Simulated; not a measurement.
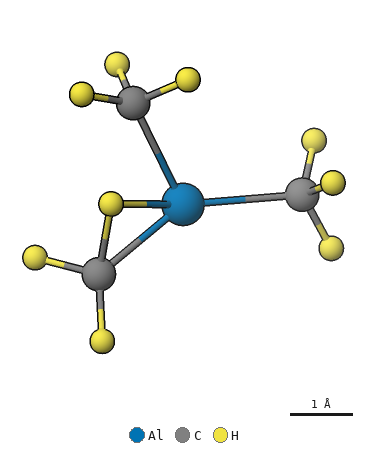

Starting structure of C$_{3}$H$_{9}$Al (started from a transition state, displaced along its imaginary mode). The picture is a ball-and-stick view, seen at a tilt.

Theory: RKS PBE0-D4/def2-TZVP.

Input file:
```yaml
crystal:
  periodic: [false, false, false]
  atoms:
    - {symbol: Al, position_ang: [-0.497362, -0.024521, -0.251225]}
    - {symbol: C, position_ang: [0.684861, 0.175495, 1.416440]}
    - {symbol: C, position_ang: [-0.542867, -1.878725, -0.115401]}
    - {symbol: H, position_ang: [0.448348, -1.235053, 0.505049]}
    - {symbol: C, position_ang: [-0.350249, 1.484257, -1.485873]}
    - {symbol: H, position_ang: [0.007792, 0.699387, 2.087200]}
    - {symbol: H, position_ang: [1.228272, -0.538237, 2.062355]}
    - {symbol: H, position_ang: [1.444860, 0.848574, 1.026297]}
    - {symbol: H, position_ang: [-0.631935, -2.622593, -0.928122]}
    - {symbol: H, position_ang: [-0.902002, -2.318706, 0.816627]}
    - {symbol: H, position_ang: [-0.930332, 1.393268, -2.402958]}
    - {symbol: H, position_ang: [0.702517, 1.616742, -1.758250]}
    - {symbol: H, position_ang: [-0.661803, 2.400312, -0.971938]}
basis:
  gaussian: {orbitals: def2-TZVP}
hamiltonian: {xc: pbe0, dispersion: d4}
relax: {f_tol: 0.005, max_steps: 200}
```

Run as
```bash
dft run in.yaml --threads 4 --pin off --events-out ev --progress --plain --max-ram 9574MiB
```

### Where does the relaxation end?

Over 31 accepted moves (39 points after the start) the energy falls by 250.6 kJ/mol. The largest force component goes from 2.7 to 0.0042 eV/Å. The line search rejected the trial steps at points 9, 13, 15, 16, 19, 29, 31, 33 of the run, counted from 0. The forces were under the threshold at step 10 (counted from 0), but the run went on from there. The atom that moves furthest after the best rigid fit is H4 (1.41 Å). Largest moves by element: H 1.41 Å, Al 0.56 Å, C 0.52 Å. Near-neighbour distances that change, for instance: Al1–H4 1.712 → 2.568 Å, C3–H4 1.335 → 1.096 Å, Al1–C3 1.860 → 1.958 Å, Al1–C2 2.054 → 1.958 Å. Among the angles between lasting bonds that change: Al1–C3–H4 62.3° → 111.3°, H4–C3–H9 136.6° → 107.9°, C2–Al1–C3 93.0° → 120.0°. Cost: 81 s on 4 threads of Arm Neoverse V2 (shared host).

Step by step:

```csv
step,"E − E(0), kJ/mol","largest force component, eV/Å",note
0,0.00,2.7336,
1,-92.67,2.8947,
2,-154.54,1.4482,
3,-194.90,1.0708,
4,-218.11,0.6093,
5,-236.35,0.3455,
6,-245.46,0.1608,
7,-249.92,0.0548,
8,-250.37,0.0184,
9,-250.09,0.1974,rejected
10,-250.40,0.0023,
12,-250.42,0.0072,
13,-250.40,0.0855,rejected
15,-250.33,0.1522,rejected
16,-250.42,0.0729,rejected
18,-250.44,0.0188,
19,-250.43,0.0768,rejected
21,-250.46,0.0256,
22,-250.47,0.0366,
24,-250.48,0.0302,
25,-250.49,0.0420,
27,-250.51,0.0085,
28,-250.51,0.0142,
30,-250.52,0.0094,
31,-250.51,0.0603,rejected
33,-250.52,0.0383,rejected
34,-250.53,0.0086,
36,-250.54,0.0337,
37,-250.55,0.0149,
39,-250.55,0.0042,
```

The structure at the end:

```xyz
13

Al    0.0014   -0.0013   -0.0007
C     0.7320    0.5993    1.7140
C    -0.3580   -1.9026   -0.3013
H     0.5234   -2.5140   -0.0785
C    -0.3729    1.3020   -1.4134
H     0.0279    1.2690    2.2216
H     0.9607   -0.2197    2.4006
H     1.6494    1.1811    1.5698
H    -0.6740   -2.1294   -1.3228
H    -1.1478   -2.2556    0.3726
H    -1.3827    1.1745   -1.8180
H     0.3111    1.1574   -2.2583
H    -0.2703    2.3394   -1.0855
```

After the run, drawn alike:

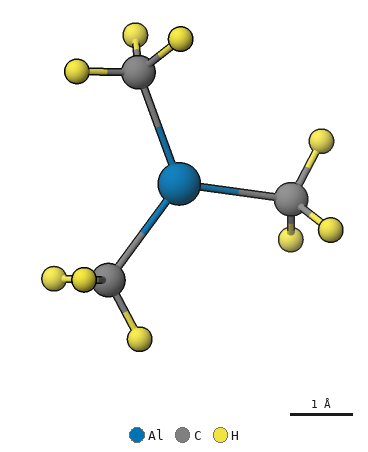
